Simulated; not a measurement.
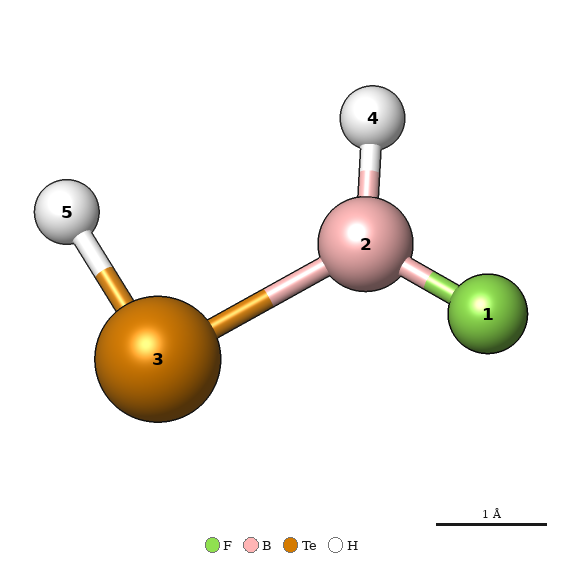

Computed geometry: PBE-D4/def2-SVP optimisation. No frequency run is at hand to confirm it as a minimum.

Give these bond angles: F1–B2–Te3, F1–B2–H4, Te3–B2–H4, B2–Te3–H5.

```
    angle  degrees
F1–B2–Te3    118.7
 F1–B2–H4    119.8
Te3–B2–H4    121.6
B2–Te3–H5     91.2
```

Cost: the run behind this (5 atoms in its input) took 43 s on 2 threads of Intel Xeon Platinum 8259CL. The host was shared with other jobs. The program was a development build.
